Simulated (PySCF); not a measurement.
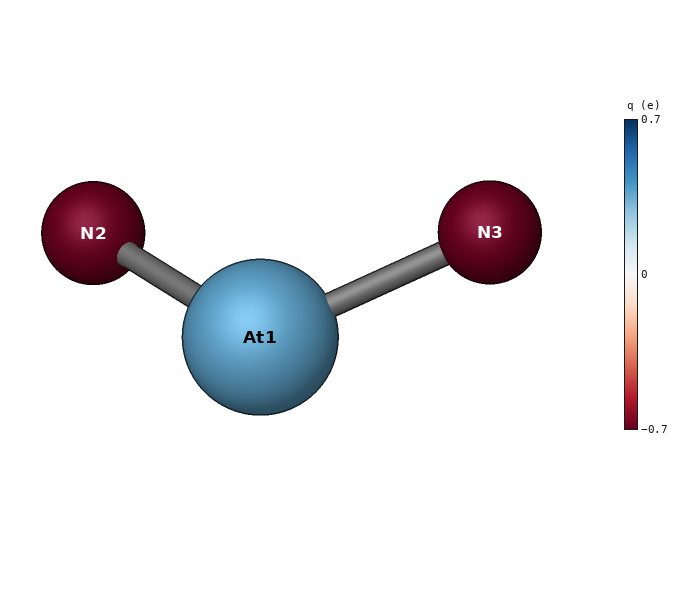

Atoms are coloured by their atomic polar tensor charges. State: charge −1, singlet. The geometry was computed by an optimisation with PBE0/def2-TZVPD with core potentials. Method: RKS-based PBE0, At def2-TZVPD with ECP60, N def2-TZVPD; scalar-relativistic core potentials; density fitting (PySCF 2.14.0).

List the atomic polar tensor charges.

```tsv
atom	value (e)
At1	0.37
N2	−0.69
N3	−0.69
```

Timing: the PySCF run behind this (3 atoms in its input) needed 20 s of wall time on 4 threads (processor not recorded).
